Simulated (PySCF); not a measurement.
# [FeS2]+: structure of the doublet

Where does doublet [FeS2]+ go from a bent start, is the end point a minimum, and what are its modes, charges and moments?

Computed with PySCF 2.14.0. Level: PBE0, basis Fe def2-SVP, S def2-SVP, no relativity, density fitting.

### 1 The system as given

3 atoms, charge 1, spin multiplicity 2.

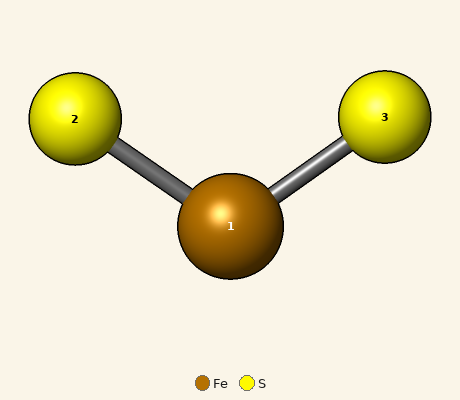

The starting geometry (iron orange, sulfur yellow); atoms are numbered from 1 in the order of the file.

```xyz
3
charge 1 multiplicity 2
Fe    0.0000    0.0000   -0.6087
S     1.6296    0.0000    0.5324
S    -1.6296    0.0000    0.5324
```

### 2 Relaxation: bent start, doublet

One driver script runs all steps and calls PySCF; scf.py shows how it sets up the SCF of each step. The optimiser is the driver's own. Before each start the driver seeks the lowest SCF state from one or more starting densities and follows internal instabilities, so scf.py alone need not reach the same state.

The program finds C2v symmetry in the start, which this walk keeps. Threshold on the gradient: 0.0003 Eh/bohr, with a further test on the energy change.

scf.py

```python
from pyscf import gto, scf, dft
mol = gto.M(atom='''
Fe     0.000000     0.000000    -0.608669
S      1.629600    -0.000000     0.532431
S     -1.629600     0.000000     0.532431''',
    basis={'Fe': 'def2-SVP', 'S': 'def2-SVP'},
    charge=1, spin=1)
mf = dft.UKS(mol, xc='PBE0')
mf.grids.atom_grid = (50, 194)
aux = {'Fe': 'def2-universal-JKFIT', 'S': 'def2-universal-JKFIT'}
mf = mf.density_fit(auxbasis=aux)
mf.kernel()
```

The optimiser's trace:

| step | energy (Eh) | change (kJ/mol) | largest symmetric gradient (Eh/bohr) |
| --- | --- | --- | --- |
| 0 | -2058.790834 | 0.00 | 0.03941 |
| 1 | -2058.796231 | -14.17 | 0.01982 |
| 2 | -2058.798842 | -21.02 | 0.00460 |
| 3 | -2058.799102 | -21.71 | 0.00151 |
| 4 | -2058.799195 | -21.95 | 0.00241 |
| 5 | -2058.799284 | -22.19 | 0.00238 |
| 6 | -2058.799332 | -22.31 | 0.00123 |
| 7 | -2058.799342 | -22.34 | 0.00025 |
| 8 | -2058.799342 | -22.34 | 0.00001 |

The walk took 16 s on 4 threads, shared host.

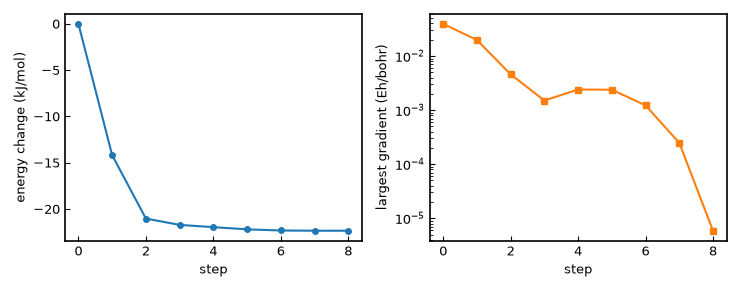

How energy and gradient fall.

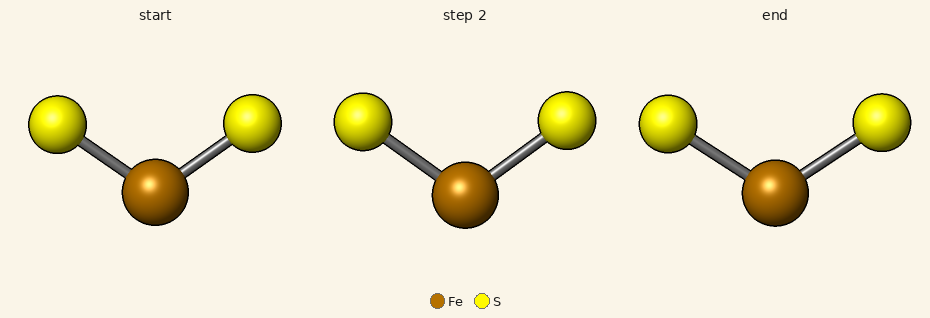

Start and end of the relaxation, with a step between.

It settles in C2v symmetry, 22.3 kJ/mol below the start, after 8 steps: Fe–S 2.134 Å (×2); S–Fe–S 113.7°.

### 3 Is it a minimum? Harmonic modes

On the finer grid the gradient is checked again; gradients at displacements of ±0.01 bohr then give force constants and infrared intensities.

scf.py: that of step 2 with these lines changed.

```diff
@@ -3,3 +3,3 @@
-Fe     0.000000     0.000000    -0.608669
-S      1.629600    -0.000000     0.532431
-S     -1.629600     0.000000     0.532431''',
+Fe    -0.000000    -0.000000    -0.628257
+S      1.781071    -0.000000     0.547323
+S     -1.781071     0.000000     0.547323''',
@@ -9 +9 @@
-mf.grids.atom_grid = (50, 194)
+mf.grids.atom_grid = (75, 302)
```

The driver hands on the density of the step before, so the log starts near convergence.

SCF at the final geometry:

```text
init E= -2058.79927784236
[... the frontier-level lines of each cycle are left out ...]
cycle= 1 E= -2058.79927784237  delta_E= -1.05e-11  |g|= 1.1e-05  |ddm|= 2.1e-05
cycle= 2 E= -2058.7992778417  delta_E= 6.67e-10  |g|= 4.19e-05  |ddm|= 4.13e-05
cycle= 3 E= -2058.79927784243  delta_E= -7.3e-10  |g|= 6.8e-06  |ddm|= 3.13e-05
cycle= 4 E= -2058.79927784248  delta_E= -4.77e-11  |g|= 2.06e-06  |ddm|= 8.24e-06
Extra cycle  E= -2058.7992778425  delta_E= -1.5e-11  |g|= 3.75e-06  |ddm|= 8.37e-06
converged SCF energy = -2058.7992778425  <S^2> = 3.2286823  2S+1 = 3.7302452
```

The whole step took 29 s.

Geometry: C2v; Fe–S 2.134 Å (×2); S–Fe–S 113.1°.

Harmonic modes (main isotopes):

```
symmetry  ω (cm⁻¹)  IR (km/mol)  μ (u)
      a1        95          2.0  35.39
      a1       336          1.2  36.84
      b2       348         14.1  39.47
```

No imaginary mode, so this is a minimum.

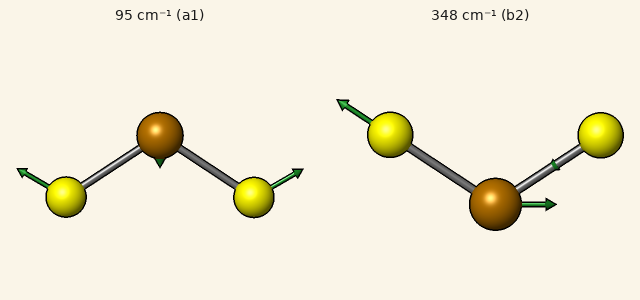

Displacements of 2 of the modes, as arrows (one member where a mode is degenerate).

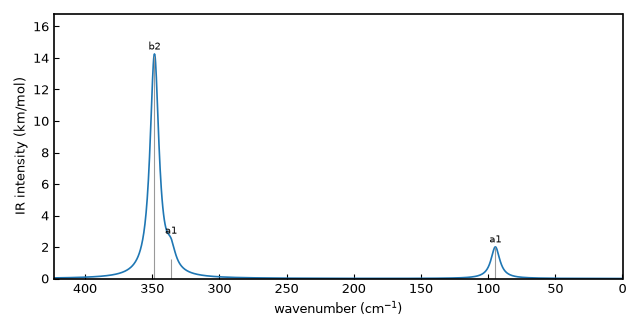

The harmonic infrared spectrum (widths in cm⁻¹). Lines are broadened to a width of 8 cm⁻¹ (Lorentzian).

Properties at this point:

```
Dipole moment about the centre of mass                          : 2.44 D
Highest occupied level                                          : -13.10 eV
Lowest empty level                                              : -10.62 eV
Rotational constants                                            : 0.4088, 0.08311, 0.06907 cm⁻¹
Zero-point energy                                               : 4.7 kJ/mol
Principal polarisabilities                                      : 25.2, 35.7, 117.2 bohr³
Principal traceless quadrupole moments about the centre of mass : -3.02, -0.50, 3.53 D Å
Entropy at 298.15 K and 1 bar (electronic part: spin only)      : 302.4 J/(mol K)
Heat capacity Cp at 298.15 K                                    : 54.7 J/(mol K)
Enthalpy at 298.15 K above 0 K                                  : 13.82 kJ/mol
Rotational symmetry number                                      : 2
Spin squared ⟨S²⟩                                               : 3.229
```

Charges (e) and bond orders:

| atom | Mulliken | Löwdin | polar tensor | spin (Mulliken) | Mayer order to Fe1 |
| --- | --- | --- | --- | --- | --- |
| Fe1 | 0.58 | 0.32 | 0.54 | -2.29 | – |
| S2,3 | 0.21 | 0.34 | 0.23 | 1.65 | 1.35 |

Mulliken populations on Fe1: s 6.47, p 12.42, d 6.53, f 0.00.

### 4 Summary of results

| quantity | value |
| --- | --- |
| minimum | broken-symmetry (Ms = 1/2), C2v |
| geometry | Fe–S 2.134 Å (×2); S–Fe–S 113.1° |
| wavenumbers (cm⁻¹) | 95 (a1), 336 (a1), 348 (b2) |
| dipole moment (centre of mass) | 2.44 D |
| highest occupied, lowest empty level (either spin) | -13.10, -10.62 eV |
| polar-tensor charge of Fe1 | +0.54 e |
| zero-point energy | 4.7 kJ/mol |
| entropy at 298.15 K | 302.4 J/(mol K) |
| ⟨S²⟩ | 3.229 |

**Reading.** The molecule stays C2v, as typed, and the end point is a minimum. The determinant is spin-contaminated (⟨S²⟩ = 3.23 against 0.75), so it is no pure spin state. The strongest infrared band lies at 348 cm⁻¹ (b2, stretch). Other starts or spin states, not run here, may lie lower. The determinant is spin-contaminated (⟨S²⟩ = 3.23, pure value 0.75). One determinant may miss the lowest occupation of an open d or f shell.

The search up to here took 81 s.
